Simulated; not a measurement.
# Layer-resolved density of states of B/Ag(110)

The density of states of B/Ag(110), projected onto the atoms of each layer (PBE, 4 × 5 k-points in the plane). Symbols along the top name the layers, the dashed line is the Fermi level. The brightest or darkest 1 % of values share one colour.

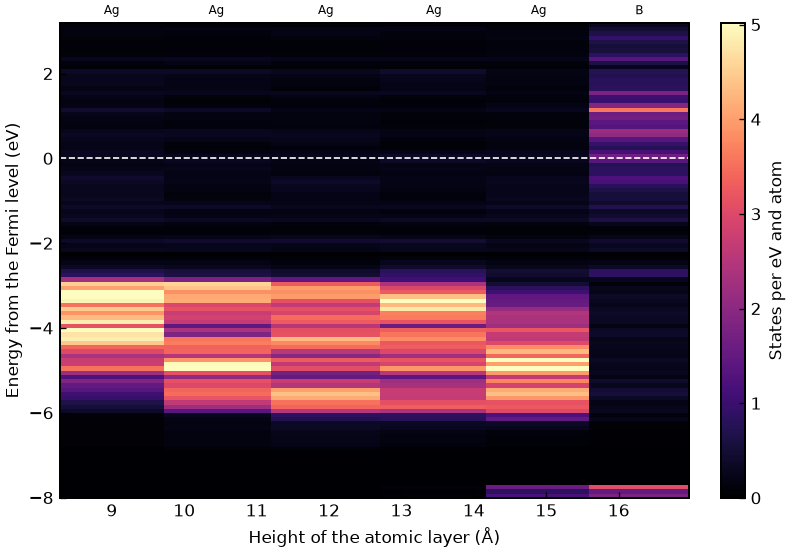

Within 1 eV of the Fermi level the B layer at 16.3 Å has the most states, 1.16 per eV and atom, and the Ag layer at 13.4 Å the fewest, 0.17. There is one B atom to 23.7 Å² of surface. B sits on the upper face alone. The lower face is bare. Only some of the empty bands were computed, so the map stops below the last of them and may lack states near its top.

The run (relaxation of atoms and DOS, PBE, Ag10B, 22 atoms, k-mesh 4×5×1, cutoff 420 eV) took 9.4 min on 4 threads of Arm Neoverse V1, shared host.
